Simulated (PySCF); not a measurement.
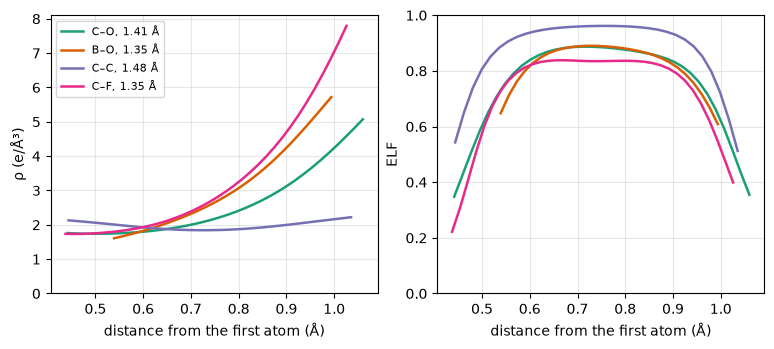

Figure. C₅H₉BFO₂ (doublet). Electron density and electron localisation function along straight lines between neighbouring atoms. The curves leave out the atomic cores.

Geometry: GFN2-xTB.

Level of theory: PySCF 2.14.0, density-fitted response routines, UKS B3LYP, pcH-1 on B C F H O, non-relativistic, mean-field spin-orbit, GIAO.

```yaml
atoms:
  - { symbol: C, position_ang: [1.8791, 0.5667, 0.0531] }
  - { symbol: C, position_ang: [0.6091, -0.1482, 0.4906] }
  - { symbol: C, position_ang: [0.3171, -1.3788, -0.3706] }
  - { symbol: O, position_ang: [-0.9098, -1.9890, -0.0243] }
  - { symbol: B, position_ang: [-1.8831, -1.2594, 0.5556] }
  - { symbol: O, position_ang: [-1.7909, 0.0688, 0.8071] }
  - { symbol: C, position_ang: [-0.6311, 0.7853, 0.4210] }
  - { symbol: C, position_ang: [-0.8357, 1.3719, -0.9214] }
  - { symbol: F, position_ang: [-0.5261, 2.6686, -1.1024] }
  - { symbol: H, position_ang: [2.0663, 1.4305, 0.6860] }
  - { symbol: H, position_ang: [2.7313, -0.1047, 0.1225] }
  - { symbol: H, position_ang: [1.7897, 0.9080, -0.9758] }
  - { symbol: H, position_ang: [0.6994, -0.4767, 1.5319] }
  - { symbol: H, position_ang: [1.0991, -2.1343, -0.2351] }
  - { symbol: H, position_ang: [0.2846, -1.0946, -1.4303] }
  - { symbol: H, position_ang: [-2.8674, -1.8017, 0.8693] }
  - { symbol: H, position_ang: [-0.4934, 1.6033, 1.1439] }
  - { symbol: H, position_ang: [-1.5469, 0.9908, -1.6326] }
```

**Compare the contacts.**

C–O (1.41 Å): the density is about 2 e/Å³ at the midpoint, with its minimum of 1.7 e/Å³ about 0.5 Å from C; the ELF peaks at about 0.90 between the atoms, as expected for a polar covalent bond.
B–O (1.35 Å): ρ is about 2.2 e/Å³ halfway; the ELF peaks at about 0.90 between the atoms, as expected for a polar covalent bond.
C–C (1.48 Å): the density is about 1.8 e/Å³ at the midpoint; the ELF peaks at about 0.95 between the atoms, as expected for a shared electron pair.
C–F (1.35 Å): the density is about 2.2 e/Å³ at the midpoint, with its minimum of 1.7 e/Å³ about 0.5 Å from C; the ELF peaks at about 0.85 between the atoms; a shared but strongly polarised pair.

Cost: the PySCF run behind this (18 atoms in its input) took 1.7 min of wall time on one thread of Arm Neoverse V1, with a peak memory of 1.1 GiB. The host was shared with other jobs, which can slow a run.
